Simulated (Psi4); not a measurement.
**doublet CH3F3Si+: levels of theory compared**

We compute a comparison of 4 runs (UHF/3-21G, UB3LYP/6-31G*, UHSE06/6-31G*, UTPSSh/6-31G*) of doublet CH3F3Si+. 

The calculation is run with Psi4 1.11.

2 further runs of the same task are left out: 2 set aside as unsound or not needed.

## 1. The structure to begin with

The species is CH3F3Si+ (8 atoms), meant as a doublet with charge +1. SMILES of the parent species: `C[Si](F)(F)F`. The coordinates come from a PBE0-D4/def2-TZVP relaxation. That shape belongs to the parent species and isn't relaxed for this state.

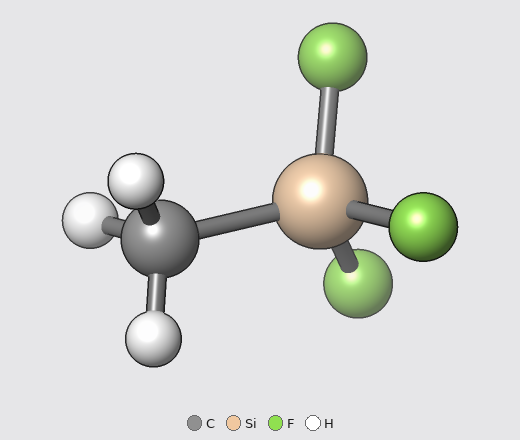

Viewed from a chosen angle; carbon grey, silicon light orange, fluorine green, hydrogen white.

## 2. Energy and gradient at UHF/3-21G (run 1)

File ch3f3si.py:

```python
import psi4

psi4.set_memory('1600 MB')
psi4.set_num_threads(1)
psi4.core.set_output_file('output.dat', False)

m = psi4.geometry("""
1 2
C     -1.52179645    -0.34525296     0.99021649
Si     1.32809952     0.26739625    -0.86247100
F      3.72918553    -1.03405814     0.33863892
F      1.07601006    -0.76155963    -3.65170676
F      1.91618229     3.18607825    -1.05408923
H     -1.89388352    -2.37198423     1.09509629
H     -1.30447794     0.37775625     2.91036720
H     -3.15546468     0.57390982     0.12831240
units bohr
symmetry c1
no_reorient
no_com
""")

options = {'basis': '3-21G', 'reference': 'uhf', 'puream': True, 'e_convergence': 1e-09, 'd_convergence': 1e-08, 'scf_type': 'pk', 'maxiter': 200}
psi4.set_options(options)

e_tot, wfn = psi4.gradient('hf', return_wfn=True)
psi4.oeprop(wfn, 'MULLIKEN_CHARGES', 'MAYER_INDICES', 'QUADRUPOLE', title='HF')
print('gradient / Eh bohr^-1')
print(e_tot.np.round(6))
print(f'energy = {wfn.energy():.10f} Eh')
```

Launch:

```
$ python ch3f3si.py
```

output.dat:

```text
[...]
  Running in c1 symmetry.
[...]
  Nuclear repulsion =  263.834403678802005
[...]
  Multiplicity = 2
[...]
  Nalpha       = 25
  Nbeta        = 24
[...]
    Number of basis functions: 55
[...]
   @UHF iter   1:  -623.13851363754304   -5.38970e-01   8.43376e-03 DIIS/ADIIS
[...]
   @UHF iter  14:  -623.25212744149326   -6.82121e-13   6.07257e-09 DIIS
[...]
   @S^2 Observed:                7.584021636E-01
[...]
  @UHF Final Energy:  -623.25212744149326
   => Energetics <=
    Nuclear Repulsion Energy =            263.8344036788020048
    One-Electron Energy =               -1379.2617841548963042
    Two-Electron Energy =                 492.1752530346009280
    Total Energy =                       -623.2521274414932577
  UHF NO Occupations:
  HONO-2 :   23  A 1.9993029
  HONO-1 :   24  A 1.9978664
[...]
  -Total Gradient:
     Atom            X                  Y                   Z
    ------   -----------------  -----------------  -----------------
       1        0.121580678311     0.026177913823    -0.079073590058
       2       -0.108077263570    -0.023191965249     0.070296978860
       3        0.006671521392     0.009506224319    -0.016604188620
       4        0.018450739882     0.008277245969     0.001082472399
       5        0.014712564225    -0.009265411065    -0.010414923898
       6       -0.019153843463     0.007769408657     0.013303210253
       7       -0.022763780171    -0.009042425284     0.002192058338
       8       -0.011420616603    -0.010230991171     0.019217982726
[...]
```

On the terminal:

```text
gradient / Eh bohr^-1
[[ 0.121581  0.026178 -0.079074]
 [-0.108077 -0.023192  0.070297]
 [ 0.006672  0.009506 -0.016604]
 [ 0.018451  0.008277  0.001082]
 [ 0.014713 -0.009265 -0.010415]
 [-0.019154  0.007769  0.013303]
 [-0.022764 -0.009042  0.002192]
 [-0.011421 -0.010231  0.019218]]
energy = -623.2521274415 Eh
```

Wall time 2.1 s (1 thread of Intel Xeon Platinum 8488C (Sapphire Rapids), shared host); peak memory 0.2 GiB.

## 3. Energy and gradient at UB3LYP/6-31G(d) (spherical functions) (run 2)

File job.json:

```json
{
 "schema_name": "qcschema_input",
 "schema_version": 1,
 "molecule": {
  "schema_name": "qcschema_molecule",
  "schema_version": 2,
  "symbols": ["C", "Si", "F", "F", "F", "H", "H", "H"],
  "geometry": [-1.52179645, -0.34525296, 0.99021649, 1.32809952, 0.26739625, -0.862471, 3.72918553, -1.03405814, 0.33863892, 1.07601006, -0.76155963, -3.65170676, 1.91618229, 3.18607825, -1.05408923, -1.89388352, -2.37198423, 1.09509629, -1.30447794, 0.37775625, 2.9103672, -3.15546468, 0.57390982, 0.1283124],
  "molecular_charge": 1,
  "molecular_multiplicity": 2,
  "fix_symmetry": "c1"
 },
 "driver": "gradient",
 "model": {
  "method": "b3lyp",
  "basis": "6-31G*"
 },
 "keywords": {
  "reference": "uks",
  "puream": true,
  "e_convergence": 1e-09,
  "d_convergence": 1e-08,
  "scf_type": "pk",
  "dft_radial_points": 99,
  "dft_spherical_points": 590,
  "maxiter": 200,
  "scf_properties": ["QUADRUPOLE", "MAYER_INDICES", "DIPOLE"]
 }
}
```

Launch:

```
$ psi4 --qcschema job.json -n 1 --memory 1600MB
```

stdout:

```text
[...]
  Running in c1 symmetry.
[...]
  Nuclear repulsion =  263.834403678802005
[...]
  Multiplicity = 2
[...]
  Nalpha       = 25
  Nbeta        = 24
[...]
    Number of basis functions: 80
[...]
   @UKS iter   1:  -628.53549698953509   -5.33319e-02   7.15188e-03 ADIIS/DIIS
[...]
   @UKS iter  12:  -628.66512986516682   -3.41061e-12   3.62982e-09 DIIS
[...]
   @S^2 Observed:                7.535198722E-01
[...]
  @UKS Final Energy:  -628.66512986516682
   => Energetics <=
    Nuclear Repulsion Energy =            263.8344036788020048
    One-Electron Energy =               -1384.6170638068847438
    Two-Electron Energy =                 539.5035405771637897
    DFT Exchange-Correlation Energy =     -47.3860103142479687
    Empirical Dispersion Energy =           0.0000000000000000
    VV10 Nonlocal Energy =                  0.0000000000000000
    Total Energy =                       -628.6651298651668185
[...]
  -Total Gradient:
     Atom            X                  Y                   Z
    ------   -----------------  -----------------  -----------------
       1        0.080185220550     0.017277842001    -0.052158313073
       2       -0.083220323456    -0.017863530800     0.054118463009
       3        0.009494585651     0.006880062908    -0.013545663666
       4        0.016556895882     0.006141490727    -0.002946226851
       5        0.014369817096    -0.004314635690    -0.009822876535
       6       -0.014097293116     0.011163790894     0.010174974185
       7       -0.018402947345    -0.008904474226    -0.003082368089
       8       -0.004868280067    -0.010328898560     0.017235498024
[...]
```

The result, in JSON:

```text
{
 "driver": "gradient",
 "model": {
  "method": "b3lyp",
  "basis": "6-31G*"
 },
 "success": true,
 "return_result": [0.0801852205499343, 0.017277842001478985, -0.05215831307328423, -0.08322032345570524, -0.017863530800333455, 0.054118463009412435, 0.00949458565054967, 0.006880062908201631, -0.013545663665605417, 0.01655689588173083, 0.006141490726553275, -0.0029462268505205946, 0.014369817095769205, -0.004314635689800311, -0.009822876535078358, -0.01409729311629964, 0.011163790893746528, 0.010174974185083532, -0.01840294734487096, -0.008904474225717732, -0.0030823680887965277, -0.004868280066980146, -0.010328898560141797, 0.017235498024030307],
 "properties": {
  "calcinfo_nbasis": 80,
  "calcinfo_nmo": 80,
  "calcinfo_nalpha": 25,
  "calcinfo_nbeta": 24,
  "calcinfo_natom": 8,
  "nuclear_repulsion_energy": 263.834403678802,
  "return_energy": -628.6651298651668,
  "return_gradient": [0.0801852205499343, 0.017277842001478985, -0.05215831307328423, -0.08322032345570524, -0.017863530800333455, 0.054118463009412435, 0.00949458565054967, 0.006880062908201631, -0.013545663665605417, 0.01655689588173083, 0.006141490726553275, -0.0029462268505205946, 0.014369817095769205, -0.004314635689800311, -0.009822876535078358, -0.01409729311629964, 0.011163790893746528, 0.010174974185083532, -0.01840294734487096, -0.008904474225717732, -0.0030823680887965277, -0.004868280066980146, -0.010328898560141797, 0.017235498024030307],
  "scf_one_electron_energy": -1384.6170638068847,
  "scf_two_electron_energy": 539.5035405771638,
  "scf_xc_energy": -47.38601031424797,
  "scf_dipole_moment": [-2.073961219894259, -0.4458184471306337, 1.34842275169341],
  "scf_total_energy": -628.6651298651668,
  "scf_total_gradient": [0.0801852205499343, 0.017277842001478985, -0.05215831307328423, -0.08322032345570524, -0.017863530800333455, 0.054118463009412435, 0.00949458565054967, 0.006880062908201631, -0.013545663665605417, 0.01655689588173083, 0.006141490726553275, -0.0029462268505205946, 0.014369817095769205, -0.004314635689800311, -0.009822876535078358, -0.01409729311629964, 0.011163790893746528, 0.010174974185083532, -0.01840294734487096, -0.008904474225717732, -0.0030823680887965277, -0.004868280066980146, -0.010328898560141797, 0.017235498024030307],
  "scf_iterations": 12
 }
}
```

Wall time 25 s (1 thread of Intel Xeon Platinum 8488C (Sapphire Rapids), shared host); peak memory 1.1 GiB.

## 4. A single-point energy at UHSE06/6-31G(d) (spherical functions) (run 3)

File job.inp:

```
memory 1600 mb

molecule m {
  1 2
  C     -0.805300    -0.182700     0.524000
  Si     0.702800     0.141500    -0.456400
  F      1.973400    -0.547200     0.179200
  F      0.569400    -0.403000    -1.932400
  F      1.014000     1.686000    -0.557800
  H     -1.002200    -1.255200     0.579500
  H     -0.690300     0.199900     1.540100
  H     -1.669800     0.303700     0.067900
  symmetry c1
}

set {
  reference uks
  puream true
  e_convergence 1e-09
  d_convergence 1e-08
  scf_type pk
  dft_radial_points 99
  dft_spherical_points 590
  maxiter 200
}

E, wfn = energy("hse06/6-31G*", return_wfn=True)
print_variables()
```

Launch:

```
$ psi4 -i job.inp -o job.out -n 1
```

job.out:

```text
[...]
  Running in c1 symmetry.
[...]
  Nuclear repulsion =  263.834403530790382
[...]
  Multiplicity = 2
[...]
  Nalpha       = 25
  Nbeta        = 24
[...]
    Number of basis functions: 80
[...]
   @UKS iter   1:  -628.12884116025316   -5.75675e-02   6.54398e-03 ADIIS/DIIS
[...]
   @UKS iter  12:  -628.23907386575524   -4.32010e-12   3.56494e-09 DIIS
[...]
   @S^2 Observed:                7.542824881E-01
[...]
  @UKS Final Energy:  -628.23907386575524
   => Energetics <=
    Nuclear Repulsion Energy =            263.8344035307903823
    One-Electron Energy =               -1384.6017978079491968
    Two-Electron Energy =                 537.4022262442484816
    DFT Exchange-Correlation Energy =     -44.8739058328448124
    Empirical Dispersion Energy =           0.0000000000000000
    VV10 Nonlocal Energy =                  0.0000000000000000
    Total Energy =                       -628.2390738657552447
[...]
 Multipole Moments:
 ------------------------------------------------------------------------------------
     Multipole            Electronic (a.u.)      Nuclear  (a.u.)        Total (a.u.)
 ------------------------------------------------------------------------------------
 L = 1.  Multiply by 2.5417464519 to convert [e a0] to [Debye]
 Dipole X            :          4.3618176           -6.4951306           -2.1333130
 Dipole Y            :          0.9376861           -1.3962588           -0.4585728
 Dipole Z            :         -2.8358322            4.2228542            1.3870220
 Magnitude           :                                                    2.5855645
[...]
```

It took 40 s on 1 thread of Intel Xeon Platinum 8488C (Sapphire Rapids), shared host; peak memory 1.2 GiB.

## 5. Energy and forces at UTPSSh/6-31G(d) (spherical functions) (run 4)

File job.json:

```json
{
  "schema_name": "qcschema_input",
  "schema_version": 1,
  "molecule": {
    "schema_name": "qcschema_molecule",
    "schema_version": 2,
    "symbols": ["C", "Si", "F", "F", "F", "H", "H", "H"],
    "geometry": [-1.52179645, -0.34525296, 0.99021649, 1.32809952, 0.26739625, -0.862471, 3.72918553, -1.03405814, 0.33863892, 1.07601006, -0.76155963, -3.65170676, 1.91618229, 3.18607825, -1.05408923, -1.89388352, -2.37198423, 1.09509629, -1.30447794, 0.37775625, 2.9103672, -3.15546468, 0.57390982, 0.1283124],
    "molecular_charge": 1,
    "molecular_multiplicity": 2,
    "fix_symmetry": "c1",
    "fix_com": true,
    "fix_orientation": true
  },
  "driver": "gradient",
  "model": {
    "method": "tpssh",
    "basis": "6-31G*"
  },
  "keywords": {
    "reference": "uks",
    "puream": true,
    "e_convergence": 1e-09,
    "d_convergence": 1e-08,
    "scf_type": "pk",
    "dft_radial_points": 99,
    "dft_spherical_points": 590,
    "maxiter": 200,
    "scf_properties": ["LOWDIN_CHARGES", "QUADRUPOLE", "MAYER_INDICES"]
  }
}
```

Launch:

```
$ psi4 --qcschema job.json -n 1 --memory 1600MB
```

stdout:

```text
[...]
  Running in c1 symmetry.
[...]
  Nuclear repulsion =  263.834403678802005
[...]
  Multiplicity = 2
[...]
  Nalpha       = 25
  Nbeta        = 24
[...]
    Number of basis functions: 80
[...]
   @UKS iter   1:  -628.53868702111697   -3.91545e-02   6.76480e-03 DIIS/ADIIS
[...]
   @UKS iter  14:  -628.66112079142840   -5.91172e-12   4.06942e-09 DIIS
[...]
   @S^2 Observed:                7.536293997E-01
[...]
  @UKS Final Energy:  -628.66112079142840
   => Energetics <=
    Nuclear Repulsion Energy =            263.8344036788020048
    One-Electron Energy =               -1384.6022724045465111
    Two-Electron Energy =                 545.1418552674346074
    DFT Exchange-Correlation Energy =     -53.0351073331186527
    Empirical Dispersion Energy =           0.0000000000000000
    VV10 Nonlocal Energy =                  0.0000000000000000
    Total Energy =                       -628.6611207914284023
[...]
  -Total Gradient:
     Atom            X                  Y                   Z
    ------   -----------------  -----------------  -----------------
       1        0.076942288226     0.016579977104    -0.050050821205
       2       -0.076340501968    -0.016384150814     0.049646014198
       3        0.006666092248     0.008063647358    -0.014411668601
       4        0.016354382827     0.007059319396     0.000102799144
       5        0.013328847815    -0.007249138292    -0.009333337318
       6       -0.013892201351     0.010663765541     0.010003075357
       7       -0.018032619978    -0.008636117501    -0.002746296560
       8       -0.005016424059    -0.010006085876     0.016793753194
[...]
```

The result, in JSON:

```text
{
 "driver": "gradient",
 "model": {
  "method": "tpssh",
  "basis": "6-31G*"
 },
 "success": true,
 "return_result": [0.07694228822595203, 0.016579977103528817, -0.05005082120486899, -0.07634050196791187, -0.016384150813509905, 0.04964601419766893, 0.006666092247941402, 0.008063647357660825, -0.014411668600558342, 0.01635438282739033, 0.007059319395618158, 0.00010279914356869924, 0.013328847815323737, -0.00724913829216875, -0.009333337317801513, -0.013892201351444422, 0.010663765541371023, 0.010003075357172212, -0.018032619978264174, -0.008636117500849, -0.0027462965601423306, -0.005016424058924829, -0.010006085876452589, 0.016793753194051755],
 "properties": {
  "calcinfo_nbasis": 80,
  "calcinfo_nmo": 80,
  "calcinfo_nalpha": 25,
  "calcinfo_nbeta": 24,
  "calcinfo_natom": 8,
  "nuclear_repulsion_energy": 263.834403678802,
  "return_energy": -628.6611207914284,
  "return_gradient": [0.07694228822595203, 0.016579977103528817, -0.05005082120486899, -0.07634050196791187, -0.016384150813509905, 0.04964601419766893, 0.006666092247941402, 0.008063647357660825, -0.014411668600558342, 0.01635438282739033, 0.007059319395618158, 0.00010279914356869924, 0.013328847815323737, -0.00724913829216875, -0.009333337317801513, -0.013892201351444422, 0.010663765541371023, 0.010003075357172212, -0.018032619978264174, -0.008636117500849, -0.0027462965601423306, -0.005016424058924829, -0.010006085876452589, 0.016793753194051755],
  "scf_one_electron_energy": -1384.6022724045465,
  "scf_two_electron_energy": 545.1418552674346,
  "scf_xc_energy": -53.03510733311865,
  "scf_dipole_moment": [-0.5961970386092972, -0.14627597348680865, 0.3885796875092353],
  "scf_total_energy": -628.6611207914284,
  "scf_total_gradient": [0.07694228822595203, 0.016579977103528817, -0.05005082120486899, -0.07634050196791187, -0.016384150813509905, 0.04964601419766893, 0.006666092247941402, 0.008063647357660825, -0.014411668600558342, 0.01635438282739033, 0.007059319395618158, 0.00010279914356869924, 0.013328847815323737, -0.00724913829216875, -0.009333337317801513, -0.013892201351444422, 0.010663765541371023, 0.010003075357172212, -0.018032619978264174, -0.008636117500849, -0.0027462965601423306, -0.005016424058924829, -0.010006085876452589, 0.016793753194051755],
  "scf_iterations": 14
 }
}
```

Wall time 67 s (1 thread of Intel Xeon Platinum 8488C (Sapphire Rapids), shared host); peak memory 1 GiB.

## 6. The series

```tsv
run	level	integration grid	task	energy (Eh)	HOMO energy (eV)	LUMO energy (eV)	⟨S²⟩	wall time
1	UHF/3-21G	–	gradient	-623.252127	-23.15	-12.01	0.758	2.1 s
2	UB3LYP/6-31G* (spherical functions)	99 radial × 590 angular	gradient	-628.665130	-17.75	-15.45	0.754	25 s
3	UHSE06/6-31G* (spherical functions)	99 radial × 590 angular	energy	-628.239074	-17.69	-15.62	0.754	40 s
4	UTPSSh/6-31G* (spherical functions)	99 radial × 590 angular	gradient	-628.661121	-17.03	-15.51	0.754	67 s
```

## 7. Results

| quantity | value |
| --- | --- |
| run 4: total energy | -628.66112 Eh |
| run 4: HOMO energy (highest over α and β) | -17.03 eV |
| run 4: LUMO energy (lowest over α and β) | -15.51 eV |
| run 4: ⟨S²⟩ | 0.754 |
| run 4: largest force on an atom | 4.796 eV/Å |

In words: Totals of different functionals can't be ranked against each other. All runs together took 2.2 min, the longest 67 s.
